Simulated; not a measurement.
## SiO2 (charge +1): single-point calculation

SiO2, charge +1, multiplicity 2, computed with CCSDTQ/STO-3G, UHF.

The run did not end well. The geometry is that of the parent species in another charge or spin state. The geometry comes from this level: GFN2-xTB.

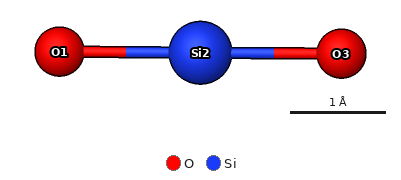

Figure 1. The input geometry (ball-and-stick view, seen on its broad side; atoms are numbered from 1 in the order of the input).

### The input
```yaml
crystal:
  periodic: [false, false, false]
  atoms:
    - {symbol: O, position_ang: [0.691230, 1.217290, 0.513740]}
    - {symbol: Si, position_ang: [-0.000730, 0.000440, -0.000160]}
    - {symbol: O, position_ang: [-0.690510, -1.217740, -0.513580]}
basis:
  gaussian:
    orbitals: STO-3G
total_charge: 1
scf:
  omitted_lower_state_checks: [cluster_reference, increment]
accuracy: high
magnetization:
  spin_polarized: true
  initial_magnetization: 1
correlation:
  method: ccsdtq
  frozen_orbitals: {O: 1, Si: 5}
```

Hardware: 1 thread of AMD EPYC (Zen 3), 64 GiB of memory available, shared host.

Launch command:
```bash
dft run job.yaml --threads 1 --pin off --max-ram 2610MiB --events-out events.jsonl --progress --plain --runs-dir runs
```

### What the program printed
```
Functional definition: HF
  name "HF"
  exchange = exact_x
  correlation = 0
these checks for a lower state are left out or cut short: cluster_reference, increment
324 factors; integrals over basis functions are off by at most 2.5e-8 eV
mean field evaluation 1: about -11773.1938 eV, gradient 2.7e1 eV
mean field evaluation 2: about -11773.2154 eV, gradient 2.7e1 eV
mean field evaluation 4: about -11780.6579 eV, gradient 3.7e0 eV
mean field evaluation 8: about -11781.1483 eV, gradient 8.4e-2 eV
mean field evaluation 16: about -11781.1397 eV, gradient 5.2e-1 eV
mean field evaluation 32: about -11781.1397 eV, gradient 5.2e-1 eV
mean field evaluation 64: about -11781.1324 eV, gradient 1.0e0 eV
mean field evaluation 96: about -11781.1435 eV, gradient 1.3e-7 eV
mean field -11781.14352425 eV, -432.9490389704 hartree, gradient 9.5e-8 eV, S^2 1.202501; 6 other end points of the search recorded, 0 dependent functions left out
7 core orbitals not correlated: weight in the atoms' cores, before any rotation towards them, 1.000 or more for the frozen orbitals, at most 0.000 for the correlated occupied ones
reference -11781.14352425 eV, -432.9490389704 hartree; 8, 7 occupied and 4, 5 virtual orbitals, 324 factors
```

### What the run reported

```csv
quantity,value
outcome,stopped at the time limit
wall time,2 min
peak memory,0.52 GiB
```

The run was cut off by its time limit, so the output is incomplete.
